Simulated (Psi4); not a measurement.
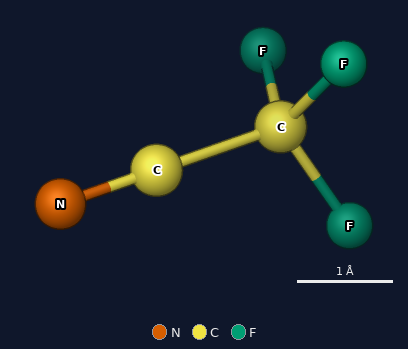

The structure (ball-and-stick view, seen at a tilt). Bond lengths as drawn: C–C 1.48 Å, C–F 1.33 Å and C–N 1.15 Å.

C$_{2}$F$_{3}$N: single-point calculation

- system: C$_{2}$F$_{3}$N, SMILES N#CC(F)(F)F
- method: MP2/aug-cc-pVDZ, RHF (Psi4 1.11)

The geometry comes from this level: PBE0-D4/def2-TZVP.

## Input (job.dat)
```
memory 1600 MB

molecule mol {
  0 1
  N      1.022100    -1.705100     0.893500
  C      0.486200    -0.810600     0.417800
  C     -0.206400     0.345600    -0.197200
  F     -1.316000    -0.055800    -0.802300
  F      0.581500     0.927000    -1.091500
  F     -0.525200     1.234800     0.733600
  units angstrom
  symmetry c1
}

set globals {
  basis           aug-cc-pVDZ
  scf_type        df
  num_frozen_docc 6
  guess           core
}

E, wfn = energy('mp2', return_wfn=True)
```

Hardware: 1 thread of Intel Xeon (Granite Rapids), 12 GiB of memory available, shared host.

Command:
```bash
psi4 -i job.dat -o job.out -n 1
```

## What the program printed
```
Psi4 1.11 release

   => Loading Basis Set <=

    Name: AUG-CC-PVDZ
    Role: ORBITAL
    Keyword: BASIS

         ---------------------------------------------------------
                                   SCF
                              RHF Reference
                        1 Threads,   1525 MiB Core
         ---------------------------------------------------------

  ==> Geometry <==

    Molecular point group: c1
    Full point group: C1

    Geometry (in Angstrom), charge = 0, multiplicity = 1:

       Center              X                  Y                   Z               Mass
    ------------   -----------------  -----------------  -----------------  -----------------
         N            1.088018522882    -1.816196697622     0.965953948360    14.003074004430
         C            0.552118522882    -0.921696697622     0.490253948360    12.000000000000
         C           -0.140481477118     0.234503302378    -0.124746051640    12.000000000000
         F           -1.250081477118    -0.166896697622    -0.729846051640    18.998403162730
         F            0.647418522882     0.815903302378    -1.019046051640    18.998403162730
         F           -0.459281477118     1.123703302378     0.806053948360    18.998403162730

  Running in c1 symmetry.

  Rotational constants: A =      0.19081  B =      0.09887  C =      0.09887 [cm^-1]
  Rotational constants: A =   5720.44520  B =   2964.19678  C =   2964.08746 [MHz]
  Nuclear repulsion =  232.270648827243065

  Charge       = 0
  Multiplicity = 1
  Electrons    = 46
  Nalpha       = 23
  Nbeta        = 23

  ==> Algorithm <==

  SCF Algorithm Type is DF.
  DIIS enabled.
  MOM disabled.
  Fractional occupation disabled.
  Guess Type is CORE.
  Energy threshold   = 1.00e-08
  Density threshold  = 1.00e-08
  Integral threshold = 1.00e-12

  ==> Primary Basis <==

  Basis Set: AUG-CC-PVDZ
    Blend: AUG-CC-PVDZ
    Number of shells: 54
    Number of basis functions: 138
    Number of Cartesian functions: 150
    Spherical Harmonics?: true
    Max angular momentum: 2

   => Loading Basis Set <=

    Name: (AUG-CC-PVDZ AUX)
    Role: JKFIT
    Keyword: DF_BASIS_SCF

  ==> Integral Setup <==

  DFHelper Memory: AOs need 0.078 GiB; user supplied 1.118 GiB.
  SCF_SUBTYPE=INCORE selected. In-core MEM_DF algorithm will be used.
  Using in-core AOs.

  ==> MemDFJK: Density-Fitted J/K Matrices <==

    J tasked:                   Yes
    K tasked:                   Yes
    wK tasked:                   No
    Memory [MiB]:              1144
    Algorithm:                 Core
    Schwarz Cutoff:           1E-12
    Mask sparsity (%):       0.0000
    Fitting Condition:        1E-10

   => Auxiliary Basis Set <=

  Basis Set: (AUG-CC-PVDZ AUX)
    Blend: AUG-CC-PVDZ-JKFIT
    Number of shells: 168
    Number of basis functions: 516
    Number of Cartesian functions: 606
    Spherical Harmonics?: true
    Max angular momentum: 3

  Minimum eigenvalue in the overlap matrix is 5.2714295569E-05.
  Reciprocal condition number of the overlap matrix is 6.3552855892E-06.
    Using symmetric orthogonalization.

  ==> Pre-Iterations <==

  SCF Guess: Core (One-Electron) Hamiltonian.

   -------------------------------------------------------
    Irrep   Nso     Nmo     Nalpha   Nbeta   Ndocc  Nsocc
   -------------------------------------------------------
     A        138     138      23      23      23       0
   -------------------------------------------------------
    Total     138     138      23      23      23       0
   -------------------------------------------------------

  ==> Iterations <==

                           Total Energy        Delta E     RMS |[F,P]|

   @DF-RHF iter   1:  -376.73685062939273   -3.76737e+02   5.82534e-02 ADIIS/DIIS
   @DF-RHF iter   2:  -234.47686399576958    1.42260e+02   8.60899e-02 ADIIS/DIIS
   @DF-RHF iter   3:  -423.27514036721175   -1.88798e+02   2.10593e-02 ADIIS/DIIS
   @DF-RHF iter   4:  -426.89791068244858   -3.62277e+00   1.33151e-02 ADIIS/DIIS
   @DF-RHF iter   5:  -428.45513833685857   -1.55723e+00   2.79305e-03 ADIIS/DIIS
   @DF-RHF iter   6:  -428.52115706497813   -6.60187e-02   8.90387e-04 ADIIS/DIIS
   @DF-RHF iter   7:  -428.52919073284039   -8.03367e-03   3.78600e-04 ADIIS/DIIS
   @DF-RHF iter   8:  -428.53051712336378   -1.32639e-03   1.58877e-04 ADIIS/DIIS
   @DF-RHF iter   9:  -428.53077001976692   -2.52896e-04   3.10676e-05 DIIS
   @DF-RHF iter  10:  -428.53078521091658   -1.51911e-05   7.32748e-06 DIIS
   @DF-RHF iter  11:  -428.53078633711573   -1.12620e-06   1.63326e-06 DIIS
   @DF-RHF iter  12:  -428.53078637753350   -4.04178e-08   2.77260e-07 DIIS
   @DF-RHF iter  13:  -428.53078637867998   -1.14647e-09   4.91729e-08 DIIS
   @DF-RHF iter  14:  -428.53078637871494   -3.49587e-11   1.30162e-08 DIIS
   @DF-RHF iter  15:  -428.53078637871704   -2.10321e-12   5.93070e-09 DIIS
  Energy and wave function converged.

  ==> Post-Iterations <==

    Orbital Energies [Eh]
    ---------------------

    Doubly Occupied:

       1A    -26.400890     2A    -26.400880     3A    -26.400849
       4A    -15.648069     5A    -11.596889     6A    -11.335548
       7A     -1.794258     8A     -1.694300     9A     -1.694277
      10A     -1.283331    11A     -1.071234    12A     -0.925880
      13A     -0.881371    14A     -0.881365    15A     -0.758766
      16A     -0.758759    17A     -0.712791    18A     -0.712781
      19A     -0.695054    20A     -0.694304    21A     -0.609471
      22A     -0.531422    23A     -0.531421

    Virtual:

      24A      0.064428    25A      0.071607    26A      0.086783
      27A      0.086784    28A      0.118127    29A      0.118128
      30A      0.124996    31A      0.136911    32A      0.136913
      33A      0.197043    34A      0.224878    35A      0.224879
      36A      0.236176    37A      0.245613    38A      0.245618
      39A      0.274771    40A      0.313902    41A      0.330288
      42A      0.330302    43A      0.336001    44A      0.357730
      45A      0.357733    46A      0.362758    47A      0.411159
      48A      0.422902    49A      0.422926    50A      0.435643
      51A      0.443396    52A      0.443399    53A      0.506659
      54A      0.506671    55A      0.516455    56A      0.598272
      57A      0.641527    58A      0.645308    59A      0.645326
      60A      0.709738    61A      0.709752    62A      0.774056
      63A      0.774082    64A      0.777233    65A      0.864122
      66A      0.864133    67A      0.871852    68A      0.951252
      69A      0.951265    70A      0.992780    71A      1.026905
      72A      1.026910    73A      1.106620    74A      1.106640
      75A      1.222009    76A      1.286714    77A      1.286731
      78A      1.315034    79A      1.399702    80A      1.483074
      81A      1.483106    82A      1.505295    83A      1.505315
      84A      1.556276    85A      1.565266    86A      1.579792
      87A      1.579815    88A      1.659585    89A      1.659600
      90A      1.663686    91A      1.710058    92A      1.710075
      93A      1.714996    94A      1.715021    95A      1.774587
      96A      1.796735    97A      1.796744    98A      1.860506
      99A      1.985911   100A      1.985912   101A      2.038125
     102A      2.052678   103A      2.052703   104A      2.059497
     105A      2.343622   106A      2.343667   107A      2.348469
     108A      2.428372   109A      2.457749   110A      2.554906
     111A      2.554955   112A      2.569595   113A      2.593481
     114A      2.593498   115A      2.689539   116A      2.689569
     117A      3.067823   118A      3.067841   119A      3.322060
     120A      3.477526   121A      3.586297   122A      3.586347
     123A      3.787110   124A      4.854961   125A      4.885292
     126A      4.885298   127A      4.919529   128A      4.919535
     129A      4.931570   130A      4.981084   131A      4.989769
     132A      4.989778   133A      5.029797   134A      5.029808
     135A      5.104532   136A      5.131997   137A      5.215254
     138A      5.215264

    Final Occupation by Irrep:
              A
    DOCC [    23 ]
    NA   [    23 ]
    NB   [    23 ]

  @DF-RHF Final Energy:  -428.53078637871704

   => Energetics <=

    Nuclear Repulsion Energy =            232.2706488272430647
    One-Electron Energy =               -1053.5750517164344728
    Two-Electron Energy =                 392.7736165104743122
    Total Energy =                       -428.5307863787170390

Computation Completed

Properties will be evaluated at   0.000000,   0.000000,   0.000000 [a0]

Properties computed using the SCF density matrix

 Multipole Moments:

 ------------------------------------------------------------------------------------
     Multipole            Electronic (a.u.)      Nuclear  (a.u.)        Total (a.u.)
 ------------------------------------------------------------------------------------

 L = 1.  Multiply by 2.5417464519 to convert [e a0] to [Debye]
 Dipole X            :         -1.2528301            0.9986296           -0.2542004
 Dipole Y            :          2.0912489           -1.6670183            0.4242306
 Dipole Z            :         -1.1123699            0.8866248           -0.2257451
 Magnitude           :                                                    0.5436454

 ------------------------------------------------------------------------------------

	total time  =          1 seconds =       0.02 minutes

  //>>>>>>>>>>>>>>>>>>>>>>>>>>>>>>>>>>>//
  //               DFMP2               //
  //<<<<<<<<<<<<<<<<<<<<<<<<<<<<<<<<<<<//

   => Loading Basis Set <=

    Name: (AUG-CC-PVDZ AUX)
    Role: RIFIT
    Keyword: DF_BASIS_MP2

	 --------------------------------------------------------
	                          DF-MP2
	      2nd-Order Density-Fitted Moller-Plesset Theory
	              RMP2 Wavefunction,   1 Threads

	 --------------------------------------------------------

   => Auxiliary Basis Set <=

  Basis Set: (AUG-CC-PVDZ AUX)
    Blend: AUG-CC-PVDZ-RI
    Number of shells: 132
    Number of basis functions: 432
    Number of Cartesian functions: 516
    Spherical Harmonics?: true
    Max angular momentum: 3

	 --------------------------------------------------------
	                 NBF =   138, NAUX =   432
	 --------------------------------------------------------
	   CLASS    FOCC     OCC    AOCC    AVIR     VIR    FVIR
	   PAIRS       6      23      17     115     115       0
	 --------------------------------------------------------

	-----------------------------------------------------------
	 ==================> DF-MP2 Energies <====================
	-----------------------------------------------------------
	 Reference Energy          =    -428.5307863787170390 [Eh]
	 Singles Energy            =      -0.0000000000000000 [Eh]
	 Same-Spin Energy          =      -0.2824285891541539 [Eh]
	 Opposite-Spin Energy      =      -0.7387587646799850 [Eh]
	 Correlation Energy        =      -1.0211873538341389 [Eh]
	 Total Energy              =    -429.5519737325511755 [Eh]
	-----------------------------------------------------------
	 ================> DF-SCS-MP2 Energies <==================
	-----------------------------------------------------------
	 SCS Same-Spin Scale       =       0.3333333333333333 [-]
	 SCS Opposite-Spin Scale   =       1.2000000000000000 [-]
	 SCS Same-Spin Energy      =      -0.0941428630513846 [Eh]
	 SCS Opposite-Spin Energy  =      -0.8865105176159820 [Eh]
	 SCS Correlation Energy    =      -0.9806533806673666 [Eh]
	 SCS Total Energy          =    -429.5114397593844160 [Eh]
	-----------------------------------------------------------

	total time  =          0 seconds =       0.00 minutes

    Psi4 run time: 0:00:01.60
```

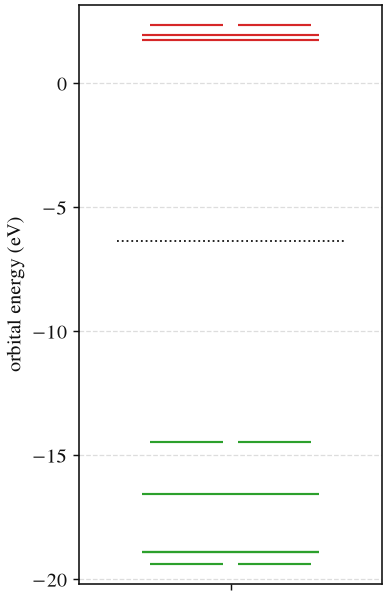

Orbital energies near the frontier (SCF reference); the dotted line parts filled from empty levels, and levels within 0.02 eV of each other stand side by side. Highest filled −14.46 eV, lowest empty 1.75 eV, 16.21 eV apart.

## Summary

```csv
quantity,value
outcome,converged
total energy,−429.551974 hartree
SCF energy,−428.530786 hartree
MP2 energy,−429.551974 hartree
correlation energy,−1.021187 hartree
basis functions,138
HOMO of the SCF reference,−14.46 eV
LUMO of the SCF reference,1.75 eV
wall time,2.4 s
peak memory,0.28 GiB
```
